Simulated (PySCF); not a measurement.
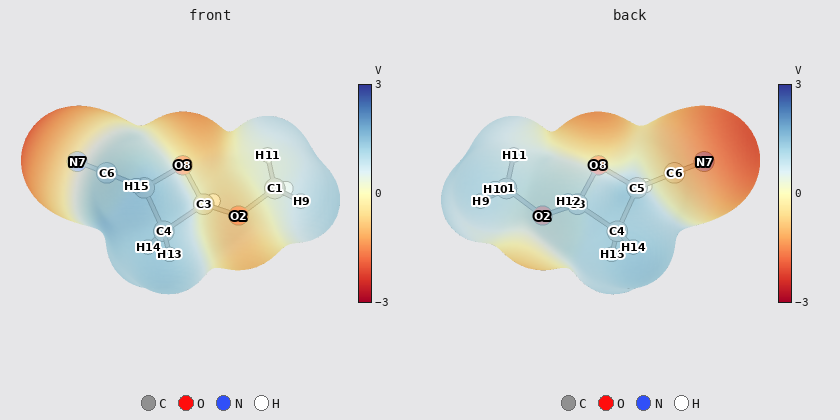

The picture shows: C₅H₇NO₂ (SMILES CO[C@H]1C[C@H](C#N)O1). The electrostatic potential painted on the density surface at 0.002 e/bohr³, seen from the front and from behind; the colour scale runs from red (negative) to blue (positive).

Geometry: PBE0-D3(BJ)/def2-SVP.

Level of theory: PySCF 2.14.0, PBE0/pcSseg-1, SCF density, in a chloroform solvent model, non-relativistic.

```xyz
15

C    -2.5057    0.2342    0.0859
O    -1.3992   -0.6333    0.0486
C    -0.2633   -0.1063    0.5964
C     0.9468   -1.0149    0.4117
C     1.5015    0.1479   -0.4324
C     2.7173    0.7849    0.0801
N     3.6792    1.2752    0.4958
O     0.3347    0.9259   -0.2024
H    -3.3580   -0.3007   -0.3508
H    -2.7564    0.5211    1.1242
H    -2.3167    1.1503   -0.4980
H    -0.4588    0.2810    1.6168
H     0.7092   -1.9193   -0.1609
H     1.5132   -1.2620    1.3170
H     1.6519   -0.0760   -1.5031
```

Which sites attract a positive test charge, and which a negative one?

Answer. A positive charge is drawn to the negative regions and a negative charge to the positive ones. The most negative region (about −2.0 V, or −46 kcal/mol for a unit charge) lies over N7, the most positive (about +1.5 V, or +35 kcal/mol for a unit charge) over C5 and H15. N7 is a likely acceptor of a hydrogen bond.

What dipole moment does the calculation give?

Answer. Its dipole moment is 4.58 D.

The PBE0/pcSseg-1 NMR shielding run behind this (15 atoms in its input) took 76 s of wall time on one thread of Intel Xeon at 2.5 GHz, with a peak memory of 1.1 GiB. The host was shared, so the time is rough.
